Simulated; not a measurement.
## S on V(110): change of the work function

Wanted: Δφ(θ) for S/V(110), starting from the longbridge site.

Main program and level: unnamed code; plane-wave DFT, PBEsol, built-in PAW, in the first sound run; inputs show where later runs differ.

### Step 1. Starting point

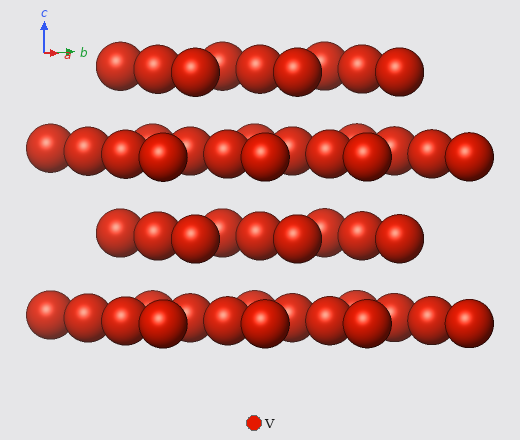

The starting structure, seen from the side, with the c axis up (vanadium red). 3×3×1 cells are drawn. Some periodic images of atoms are drawn too.

The cell holds 4 atoms: 4 V. Its edges and angles: a = 2.615 Å, b = 2.615 Å, c = 24.406 Å, α = 90.0°, β = 90.0°, γ = 70.5°. Vacuum lies along c.

### Step 2. The clean slab

The bare slab comes first, as the zero from which every change is counted. The two lowest layers are held at bulk places and the upper ones relax. The dipole correction removes the false field that a one-sided slab makes across the periodic vacuum, so each face gets a flat vacuum level of its own.

Contents of input.yaml:

```yaml
crystal:
  lattice:
    - [2.1354624792, -1.51, 0.0]
    - [2.1354624792, 1.51, 0.0]
    - [0.0, 0.0, 24.4063874376]
  atoms:
    - { symbol: V, position: [0.0, 0.0, 0.368755926] }
    - { symbol: V, position: [0.5, 0.5, 0.4562519753] }
    - { symbol: V, position: [0.0, 0.0, 0.5437480247] }
    - { symbol: V, position: [0.5, 0.5, 0.631244074] }
kpoints:
  mp_grid: { grid: [12, 12, 1] }
hamiltonian:
  xc: pbesol
scf:
  occupations: { method: fermi_dirac, width: 0.1 }
  convergence: { dr2_threshold: 1.0e-08 }
efield:
  axis: 3
  dipole_correction: true
  ramp_position: 0.97
  ramp_width: 0.06
relax:
  f_tol: 0.02
  max_steps: 60
  constraints: [{ sites: [0, 1] }]
output:
  write_potential: true
  write_density: true
  volumetric_format: npy
```

The run is started by

```sh
> dft run input.yaml --threads 4 --pin off --max-ram 12288MiB --backend cpu --events-out ev --progress --plain --runs-dir out
```

Numbers of over 12 decimals in the logs are rounded to 6 here.

Output:

```text
Engine: dft, aarch64-unknown-linux-gnu
Pseudopotentials: kind: paw
Pseudopotential: V, paw, valence charge 13, recommended cutoff 420 eV (normal), V.paw
Functional definition: PBEsol
  exchange = pbesol_x
  correlation = pbesol_c
Crystal: 4 atoms, lattice volume = 157.399 Å³
Basis set: ecut = 420 eV, 3051 PW (Γ), exchange–correlation on 36×36×360 points (8 copies of the dense FFT grid, shifted against one another)
Bands: 32, of which v1, the nominal top of the filled ones, is band 26 counted from 1 (25 counted from 0)
Symmetry: 4 space group operations
k-points: 43 of 144
Non-local potential: V, projectors of the file, l = 0: 3, l = 1: 2, l = 2: 3, l = 3: 1
PAW form: soft (Blöchl's): semilocal exchange-correlation on the pseudo side does not see the compensation charge
PAW frozen core: V, regenerated for the run's functional, and the local potential with it (the file was generated under x = pbe(κ = 0.804, μ = 0.219515), c = pbe(β = 0.066725))
PAW one-centre angular grid: V, 590 points (default); XC on 64 Gauss nodes
Initial density: superposition of atomic densities (neutral atoms: chi_scale 0, normalization atom), corrected by the library's trained network
Initial wavefunctions: pseudopotential atomic-orbital guess
Functional: x = pbesol(κ = 0.804, μ = 0.123457), c = pbesol(β = 0.046)
SCF iter   1: F=—  HF=-11538.895970 eV  |F-HF|=—  |Δ(HF+E_count)|=         —  Δρ=7.31e-3  dr2=3.40e-1  ethr=1.77e-3  p=0.000 e·Å  D=3.95e-14 V/Å  ΔV_dip=-0.00 eV  dr2_dipole=3.70e-8  V_vac-E_F(+/−)=4.86/4.86 eV  ⟨swp⟩=7.6  Hψ=6309  notcnv=0
efield: sawtooth ramp at fractional position 0.9700 (set: `efield.ramp_position`, or a place that a band, a saddle search or an elastic batch's reference lends), width 0.0600; the density the first Hamiltonian is built on has a dipole p = 0.000 e·Å; the dipole correction subtracts the counter field D = 3.95e-14 V/Å, which shifts the + side's vacuum level by -0.00 eV against the − side's; the planar-averaged density in the ramp window peaks in size at 3.1e-5 e/Å³
preconditioner: auto → LDOS  [metal: Δε(μ)=0.014 eV  Ē_g=2.755 eV  σ=0.100 eV  W_gap=0.04  n_scr=16 (ndim 8)  ℏωp=13.2 eV  f_vac=0.577  D(μ)=7.15/eV (n_scr^D=66)  β→1.0]
SCF iter   2: F=—  HF=-11538.893559 eV  |F-HF|=—  |Δ(HF+E_count)|=   2.41e-3  Δρ=6.52e-3  dr2=7.77e-2  ethr=6.55e-4  p=-0.000 e·Å  D=-6.59e-6 V/Å  ΔV_dip=0.00 eV  dr2_dipole=4.45e-6  V_vac-E_F(+/−)=4.85/4.85 eV  ⟨swp⟩=2.7  Hψ=2760  notcnv=0
SCF iter   3: F=—  HF=-11538.875000 eV  |F-HF|=—  |Δ(HF+E_count)|=   1.86e-2  Δρ=1.03e-3  dr2=1.53e-3  ethr=1.49e-4  p=-0.000 e·Å  D=-1.01e-5 V/Å  ΔV_dip=0.00 eV  dr2_dipole=4.96e-7  V_vac-E_F(+/−)=4.86/4.86 eV  ⟨swp⟩=2.7  Hψ=2648  notcnv=0
SCF iter   4: F=—  HF=-11538.874986 eV  |F-HF|=—  |Δ(HF+E_count)|=   1.37e-5  Δρ=2.53e-4  dr2=1.38e-4  ethr=2.94e-6  p=-0.000 e·Å  D=-1.01e-5 V/Å  ΔV_dip=0.00 eV  dr2_dipole=1.11e-6  V_vac-E_F(+/−)=4.86/4.86 eV  ⟨swp⟩=3.2  Hψ=2693  notcnv=0
SCF iter   5: F=—  HF=-11538.875105 eV  |F-HF|=—  |Δ(HF+E_count)|=   1.19e-4  Δρ=1.22e-4  dr2=3.01e-5  ethr=2.66e-7  p=0.000 e·Å  D=4.50e-7 V/Å  ΔV_dip=-0.00 eV  dr2_dipole=1.02e-6  V_vac-E_F(+/−)=4.87/4.87 eV  ⟨swp⟩=2.2  Hψ=1958  notcnv=0
SCF iter   6: F=—  HF=-11538.875061 eV  |F-HF|=—  |Δ(HF+E_count)|=   4.39e-5  Δρ=5.39e-5  dr2=6.57e-6  ethr=5.78e-8  p=-0.000 e·Å  D=-2.36e-6 V/Å  ΔV_dip=0.00 eV  dr2_dipole=2.32e-7  V_vac-E_F(+/−)=4.87/4.87 eV  ⟨swp⟩=2.8  Hψ=2811  notcnv=0
SCF iter   7: F=—  HF=-11538.875068 eV  |F-HF|=—  |Δ(HF+E_count)|=   6.74e-6  Δρ=1.29e-5  dr2=9.26e-7  ethr=1.26e-8  p=0.000 e·Å  D=3.21e-7 V/Å  ΔV_dip=-0.00 eV  dr2_dipole=4.18e-10  V_vac-E_F(+/−)=4.87/4.87 eV  ⟨swp⟩=2.3  Hψ=1991  notcnv=0
SCF iter   8: F=—  HF=-11538.875068 eV  |F-HF|=—  |Δ(HF+E_count)|=   2.55e-7  Δρ=7.15e-6  dr2=2.43e-7  ethr=1.78e-9  p=0.000 e·Å  D=5.85e-7 V/Å  ΔV_dip=-0.00 eV  dr2_dipole=1.31e-10  V_vac-E_F(+/−)=4.87/4.87 eV  ⟨swp⟩=2.0  Hψ=1737  notcnv=0
SCF iter   9: F=—  HF=-11538.875068 eV  |F-HF|=—  |Δ(HF+E_count)|=   7.12e-8  Δρ=2.66e-6  dr2=1.35e-8  ethr=4.68e-10  p=-0.000 e·Å  D=-1.16e-8 V/Å  ΔV_dip=0.00 eV  dr2_dipole=8.58e-10  V_vac-E_F(+/−)=4.87/4.87 eV  ⟨swp⟩=2.0  Hψ=1716  notcnv=0
SCF iter  10: F=-11538.875068 eV  HF=-11538.875068 eV  |F-HF|=2.79e-9  |Δ(HF+E_count)|=   9.78e-9  Δρ=1.41e-6  dr2=3.54e-9  ethr=1.92e-11  p=0.000 e·Å  D=2.16e-7 V/Å  ΔV_dip=-0.00 eV  dr2_dipole=2.25e-11  V_vac-E_F(+/−)=4.87/4.87 eV  ⟨swp⟩=9.8  Hψ=8852  notcnv=0
SCF 1 converged in 10 iterations: F = -11538.875068 eV  dr2 = 3.54e-9
  greatest PAW one-centre occupation: 1.000 electrons in one spin orbital (limit 2), on the V atom at site 2 (counted from 0), in its partial waves of l = 0
relax step   1: F+E_penalty+E_count = -11538.87506832 eV  Δ(F+E_penalty+E_count) = +0.000e0 eV  max|allowed force component| = 8.282e-1 eV/Å  Δτ_max = 0.0000 Å  (10 SCF iters, accepted)
Initial density: handed on by an earlier stage of this run
Initial wavefunctions: those handed on with the density
SCF iter   1: F=—  HF=-11539.170608 eV  |F-HF|=—  |Δ(HF+E_count)|=         —  Δρ=2.54e-2  dr2=6.77e0  ethr=3.10e-3  p=-0.000 e·Å  D=-8.86e-7 V/Å  ΔV_dip=0.00 eV  dr2_dipole=7.67e-1  V_vac-E_F(+/−)=4.91/4.91 eV  ⟨swp⟩=4.5  Hψ=3986  notcnv=0
efield: sawtooth ramp at fractional position 0.9700 (set: `efield.ramp_position`, or a place that a band, a saddle search or an elastic batch's reference lends), width 0.0600; the density the first Hamiltonian is built on has a dipole p = -0.000 e·Å; the dipole correction subtracts the counter field D = -8.86e-7 V/Å, which shifts the + side's vacuum level by +0.00 eV against the − side's; the planar-averaged density in the ramp window peaks in size at 4.7e-6 e/Å³
preconditioner: auto → LDOS  [metal: Δε(μ)=0.025 eV  Ē_g=2.856 eV  σ=0.100 eV  W_gap=0.06  n_scr=16 (ndim 8)  ℏωp=13.2 eV  f_vac=0.584  D(μ)=6.52/eV (n_scr^D=48)  β→1.0]
SCF iter   2: F=—  HF=-11539.028928 eV  |F-HF|=—  |Δ(HF+E_count)|=   1.42e-1  Δρ=9.66e-3  dr2=8.19e-1  ethr=3.10e-3  p=0.013 e·Å  D=1.45e-2 V/Å  ΔV_dip=-0.35 eV  dr2_dipole=1.80e-2  V_vac-E_F(+/−)=4.49/4.84 eV  ⟨swp⟩=2.1  Hψ=2259  notcnv=0
SCF iter   3: F=—  HF=-11538.990811 eV  |F-HF|=—  |Δ(HF+E_count)|=   3.81e-2  Δρ=2.96e-3  dr2=5.50e-2  ethr=1.58e-3  p=0.003 e·Å  D=3.88e-3 V/Å  ΔV_dip=-0.09 eV  dr2_dipole=6.05e-3  V_vac-E_F(+/−)=4.79/4.89 eV  ⟨swp⟩=2.2  Hψ=2053  notcnv=0
SCF iter   4: F=—  HF=-11538.983725 eV  |F-HF|=—  |Δ(HF+E_count)|=   7.09e-3  Δρ=1.05e-3  dr2=2.47e-3  ethr=1.06e-4  p=0.004 e·Å  D=5.08e-3 V/Å  ΔV_dip=-0.12 eV  dr2_dipole=3.66e-5  V_vac-E_F(+/−)=4.76/4.89 eV  ⟨swp⟩=3.3  Hψ=2846  notcnv=0
[...]
SCF iter   5: F=—  HF=-11539.007642 eV  |F-HF|=—  |Δ(HF+E_count)|=   1.95e-4  Δρ=2.10e-4  dr2=2.11e-4  ethr=2.88e-6  p=0.006 e·Å  D=7.27e-3 V/Å  ΔV_dip=-0.18 eV  dr2_dipole=4.03e-7  V_vac-E_F(+/−)=4.71/4.89 eV  ⟨swp⟩=2.6  Hψ=2134  notcnv=0
SCF iter   6: F=—  HF=-11539.007677 eV  |F-HF|=—  |Δ(HF+E_count)|=   3.47e-5  Δρ=6.03e-5  dr2=1.38e-5  ethr=4.05e-7  p=0.006 e·Å  D=6.71e-3 V/Å  ΔV_dip=-0.16 eV  dr2_dipole=5.36e-7  V_vac-E_F(+/−)=4.73/4.89 eV  ⟨swp⟩=2.1  Hψ=1807  notcnv=0
SCF iter   7: F=—  HF=-11539.007630 eV  |F-HF|=—  |Δ(HF+E_count)|=   4.69e-5  Δρ=3.78e-5  dr2=3.92e-6  ethr=2.65e-8  p=0.006 e·Å  D=6.44e-3 V/Å  ΔV_dip=-0.16 eV  dr2_dipole=9.87e-8  V_vac-E_F(+/−)=4.73/4.89 eV  ⟨swp⟩=2.1  Hψ=1952  notcnv=0
SCF iter   8: F=—  HF=-11539.007626 eV  |F-HF|=—  |Δ(HF+E_count)|=   4.62e-6  Δρ=2.13e-5  dr2=1.03e-6  ethr=7.54e-9  p=0.006 e·Å  D=6.33e-3 V/Å  ΔV_dip=-0.15 eV  dr2_dipole=2.64e-8  V_vac-E_F(+/−)=4.74/4.89 eV  ⟨swp⟩=2.1  Hψ=1832  notcnv=0
SCF iter   9: F=—  HF=-11539.007626 eV  |F-HF|=—  |Δ(HF+E_count)|=   2.16e-7  Δρ=5.00e-6  dr2=8.12e-8  ethr=1.99e-9  p=0.005 e·Å  D=6.31e-3 V/Å  ΔV_dip=-0.15 eV  dr2_dipole=2.28e-9  V_vac-E_F(+/−)=4.74/4.89 eV  ⟨swp⟩=2.0  Hψ=1678  notcnv=0
SCF iter  10: F=-11539.007626 eV  HF=-11539.007626 eV  |F-HF|=2.98e-9  |Δ(HF+E_count)|=   7.42e-8  Δρ=1.55e-6  dr2=8.06e-9  ethr=1.92e-11  p=0.005 e·Å  D=6.29e-3 V/Å  ΔV_dip=-0.15 eV  dr2_dipole=7.85e-10  V_vac-E_F(+/−)=4.74/4.89 eV  ⟨swp⟩=9.9  Hψ=9096  notcnv=0
SCF 3 converged in 10 iterations: F = -11539.007626 eV  dr2 = 8.06e-9
relax step   3: F+E_penalty+E_count = -11539.00762591 eV  Δ(F+E_penalty+E_count) = -2.417e-2 eV  max|allowed force component| = 1.078e-1 eV/Å  Δτ_max = 0.1529 Å  (10 SCF iters, accepted)
SCF iter   1: F=—  HF=-11539.011676 eV  |F-HF|=—  |Δ(HF+E_count)|=         —  Δρ=3.10e-3  dr2=6.77e-2  ethr=1.45e-3  p=0.005 e·Å  D=6.29e-3 V/Å  ΔV_dip=-0.15 eV  dr2_dipole=2.19e-4  V_vac-E_F(+/−)=4.73/4.88 eV  ⟨swp⟩=2.0  Hψ=2262  notcnv=0
efield: sawtooth ramp at fractional position 0.9700 (set: `efield.ramp_position`, or a place that a band, a saddle search or an elastic batch's reference lends), width 0.0600; the density the first Hamiltonian is built on has a dipole p = 0.005 e·Å; the dipole correction subtracts the counter field D = 6.29e-3 V/Å, which shifts the + side's vacuum level by -0.15 eV against the − side's; the planar-averaged density in the ramp window peaks in size at 3.9e-6 e/Å³
preconditioner: auto → LDOS  [metal: Δε(μ)=0.015 eV  Ē_g=2.846 eV  σ=0.100 eV  W_gap=0.04  n_scr=16 (ndim 8)  ℏωp=13.2 eV  f_vac=0.588  D(μ)=6.68/eV (n_scr^D=56)  β→1.0]
SCF iter   2: F=—  HF=-11539.009888 eV  |F-HF|=—  |Δ(HF+E_count)|=   1.79e-3  Δρ=1.31e-3  dr2=9.89e-3  ethr=1.30e-4  p=0.004 e·Å  D=4.34e-3 V/Å  ΔV_dip=-0.11 eV  dr2_dipole=9.14e-5  V_vac-E_F(+/−)=4.79/4.90 eV  ⟨swp⟩=1.4  Hψ=1761  notcnv=0
SCF iter   3: F=—  HF=-11539.008909 eV  |F-HF|=—  |Δ(HF+E_count)|=   9.79e-4  Δρ=3.57e-4  dr2=6.77e-4  ethr=1.90e-5  p=0.005 e·Å  D=5.68e-3 V/Å  ΔV_dip=-0.14 eV  dr2_dipole=1.18e-5  V_vac-E_F(+/−)=4.75/4.89 eV  ⟨swp⟩=2.3  Hψ=2035  notcnv=0
SCF iter   4: F=—  HF=-11539.008789 eV  |F-HF|=—  |Δ(HF+E_count)|=   1.21e-4  Δρ=9.15e-5  dr2=2.61e-5  ethr=1.30e-6  p=0.005 e·Å  D=5.49e-3 V/Å  ΔV_dip=-0.13 eV  dr2_dipole=1.44e-6  V_vac-E_F(+/−)=4.76/4.89 eV  ⟨swp⟩=2.9  Hψ=2302  notcnv=0
SCF iter   5: F=—  HF=-11539.008758 eV  |F-HF|=—  |Δ(HF+E_count)|=   3.11e-5  Δρ=3.13e-5  dr2=1.46e-6  ethr=5.03e-8  p=0.005 e·Å  D=5.52e-3 V/Å  ΔV_dip=-0.13 eV  dr2_dipole=2.49e-9  V_vac-E_F(+/−)=4.76/4.89 eV  ⟨swp⟩=2.6  Hψ=2109  notcnv=0
SCF iter   6: F=—  HF=-11539.008759 eV  |F-HF|=—  |Δ(HF+E_count)|=   1.53e-6  Δρ=1.02e-5  dr2=1.91e-7  ethr=2.81e-9  p=0.005 e·Å  D=5.57e-3 V/Å  ΔV_dip=-0.14 eV  dr2_dipole=8.51e-9  V_vac-E_F(+/−)=4.76/4.89 eV  ⟨swp⟩=2.5  Hψ=2275  notcnv=0
SCF iter   7: F=—  HF=-11539.008759 eV  |F-HF|=—  |Δ(HF+E_count)|=   1.87e-7  Δρ=4.89e-6  dr2=5.71e-8  ethr=3.67e-10  p=0.005 e·Å  D=5.59e-3 V/Å  ΔV_dip=-0.14 eV  dr2_dipole=2.50e-9  V_vac-E_F(+/−)=4.75/4.89 eV  ⟨swp⟩=2.3  Hψ=1923  notcnv=0
SCF iter   8: F=-11539.008759 eV  HF=-11539.008759 eV  |F-HF|=3.13e-9  |Δ(HF+E_count)|=   3.10e-8  Δρ=1.35e-6  dr2=9.31e-9  ethr=1.92e-11  p=0.005 e·Å  D=5.60e-3 V/Å  ΔV_dip=-0.14 eV  dr2_dipole=5.71e-10  V_vac-E_F(+/−)=4.75/4.89 eV  ⟨swp⟩=8.1  Hψ=9558  notcnv=0
SCF 4 converged in 8 iterations: F = -11539.008759 eV  dr2 = 9.31e-9
relax step   4: F+E_penalty+E_count = -11539.00875932 eV  Δ(F+E_penalty+E_count) = -1.133e-3 eV  max|allowed force component| = 6.215e-3 eV/Å  Δτ_max = 0.0216 Å  (8 SCF iters, accepted)
NSCF: frozen V_eff on 43 k-points
the band table was solved once a step of the walk had ended and its energy, with any forces and stress, was formed, with the checks that follow a solve (7258 applications of the Hamiltonian). They found nothing against the state; the energy, forces and stress were not computed again (output.eigenvalues in the input reference)
WARN: The input density's exchange-correlation potential varies sharply where the density is thin. Do not read a vacuum level from v_tot or v_xc, or from such a field of the output density. On a cell that repeats whose density bears no net charge and no dipole along the vacuum's axis use v_es (v_loc + v_h of the components); under efield.dipole_correction with no amplitude use v_es + v_field, which holds any external [...]
SCF converged after 8 iterations
Free energy (F): -11539.008759 eV
Harris-Foulkes:  -11539.008759 eV  (|F-HF|=3.13e-9)
Internal energy: -11538.790402 eV  (E = F + TS)
E sigma→0 (E₀):  -11538.899581 eV
Entropy (-TS):   -0.218358 eV (-54.589 meV/atom)
Fermi energy:    2.624792 eV
Dipole field:    D = 0.005565 V/Å  (p = 0.004841 e·Å, saw-weighted, corrected)
Work function:   Φ+ = 4.7548 eV   Φ− = 4.8906 eV
Levels:          The Fermi level and band energies are counted from a zero that moves with the ramp; work functions are not
--- Per-component energies (eV) ---
  E_band       = -1299.702780
  E_kinetic    = 1341.797872
  E_local      = -73691.421930  (includes V_loc(G=0)·N_el)
  E_nonlocal   = -172.477995
  E_hartree    = 36334.584438
  E_xc         = -514.801395
  E_vxc        = -655.295179  (∫ρ·V_xc dr)
  E_paw        = -4346.876890  (= ΣΔE_a)
  E_vpaw       = -791.495767  (= ΣTr[D̂ρ^β])
  E_aug_tail   = 0.001027  (compensation charges beyond the density's cutoff)
  E_efield     = 0.000013  (sawtooth field / dipole correction)
  E_vefield    = 0.030725  (∫n·V_field dr)
  E_ewald      = 29509.805741
  E_core_change = 0.598716  (= ΣΔE_core)
  E_smearing   = -0.218358  (= −TS)
  E_closure    = 0.000000  (closes the sum)
  Σ components = -11539.008759   (vs F -11539.008759, Δ=0.00e0)
--- Forces (eV/Å), atoms counted from 1 ---
  atom   1  V      0.00000000     0.00000000     0.82156696
  atom   2  V     -0.00000000     0.00000000    -0.82826821
  atom   3  V      0.00000000     0.00000000     0.00621497
  atom   4  V      0.00000000     0.00000000     0.00051855
  max |Σ_I F_I| component: 3.23e-5 eV/Å
--- Band table (eV; the first three rows and the last of 43) ---
  k-point 0: bands = [... 22 lower, 2.2090, 2.3771, 2.4192, 2.8888, 2.9213, 2.9871, 3.1922, 3.9016, ... 2 higher]
  k-point 1: bands = [... 22 lower, 2.1541, 2.3486, 2.4030, 2.7588, 2.9504, 3.0529, 3.1053, 3.8150, ... 2 higher]
  k-point 2: bands = [... 22 lower, 2.0327, 2.2205, 2.3443, 2.4435, 2.6601, 3.0893, 3.3927, 3.4301, ... 2 higher]
  k-point 42: bands = [... 22 lower, 1.4455, 1.8898, 2.6038, 3.8692, 4.1494, 4.2062, 4.5618, 5.0174, ... 2 higher]
--- Relaxed structure (4 steps of the walk, 4 accepted, 0 SCFs on fresh bases) ---
  F+E_penalty+E_count = -11539.00875932 eV   max|allowed force component| = 6.215e-3 eV/Å
  atoms:
    - { symbol: V, position: [0.0, 0.0, 0.368756] }
    - { symbol: V, position: [0.500000, 0.500000, 0.4562519753] }
    - { symbol: V, position: [-3.9271400463448666e-18, -3.9271400463448666e-18, 0.539621] }
    - { symbol: V, position: [0.500000, 0.500000, 0.617986] }
```

Elapsed: 27 s, on 4 threads of Arm Neoverse V1, shared host; peak memory 0.51 GiB; 1.8 min of CPU time.

This run has no spin polarisation, although V can carry a moment.

The steps of the relaxation:

| step | energy less that of the first step (eV) | largest force component (eV/Å) |
| --- | --- | --- |
| 1 | 0.0000 | 0.8282 |
| 2 | -0.1084 | 0.4321 |
| 3 | -0.1326 | 0.1078 |
| 4 | -0.1337 | 0.0062 |

Forces are held to the 4 operations that the run works with; a distortion that breaks them can't arise in this run.

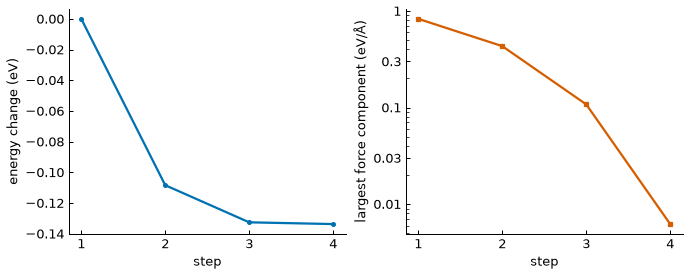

Energy and largest force along the relaxation.

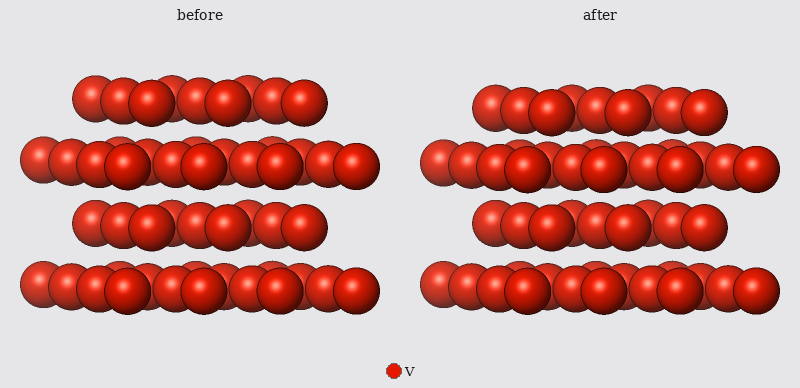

The structure before and after the relaxation, drawn at the same scale.

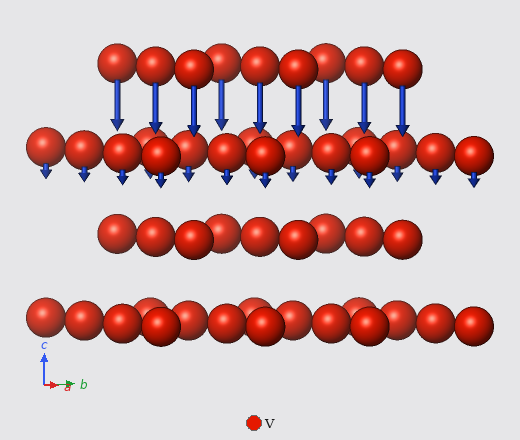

Displacements in the relaxation, exaggerated; the longest in the cell stands for 0.32 Å. 3×3×1 cells are drawn. Some periodic images of atoms are drawn too.

The atoms that moved most (Å):

| atom | dx | dy | dz | length |
| --- | --- | --- | --- | --- |
| V4 | 0.000 | 0.000 | -0.324 | 0.324 |
| V3 | 0.000 | 0.000 | -0.101 | 0.101 |

Final coordinates:

```xyz
4
Lattice="2.1355 -1.5100 0.0000 2.1355 1.5100 0.0000 0.0000 0.0000 24.4064" Properties=species:S:1:pos:R:3
V     0.0000    0.0000    9.0000
V     2.1355    0.0000   11.1355
V     0.0000    0.0000   13.1702
V     2.1355    0.0000   15.0828
```

This step gave:

```yaml
energy_at_zero_smearing: -11538.8996 eV
work_function_upper_face: 4.755 eV
work_function_lower_face: 4.891 eV
dipole_along_the_normal: 0.004841 e·Å
step_between_the_vacuum_levels: -0.1358 eV
```

Running mean over 2.135 Å of the planar mean; the ramp of the sawtooth is left out. The electron's electrostatic potential energy less the Fermi level by z:

| z (Å) | electron's electrostatic potential energy less the Fermi level (eV) |
| --- | --- |
| 4 | 4.89 |
| 6 | 4.76 |
| 8 | -2.92 |
| 10 | -7.67 |
| 12 | -8.36 |
| 14 | -9.26 |
| 16 | -3.64 |
| 18 | 4.60 |
| 20 | 4.75 |

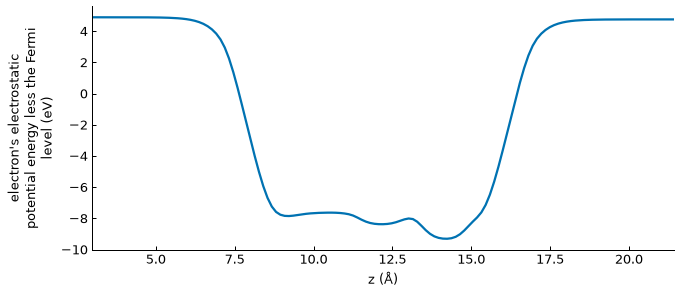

Electron's electrostatic potential energy less the Fermi level, plotted against z.

The relaxation took 4 steps and lowered the energy by 0.13 eV; the largest force on the free atoms ends at 0.0062 eV/Å.

The work function of the upper face is 4.75 eV.

(Part 1 of 6 ends here.)

[Logs are printed without paths, hosts, clocks, repeated set-up lines and the standing remarks that a program may print on its own settings, such as how far it seeks lower states.]

[Hosts, paths, dates, database ids (printed as entryN), source tags and the programs' standing remarks are cut or masked in the printed files.]

[Maps of the electrostatic potential energy from the program leave out the sawtooth potential of an applied field or a dipole correction, so their vacuum need not be flat; planar profiles and work functions include it.]
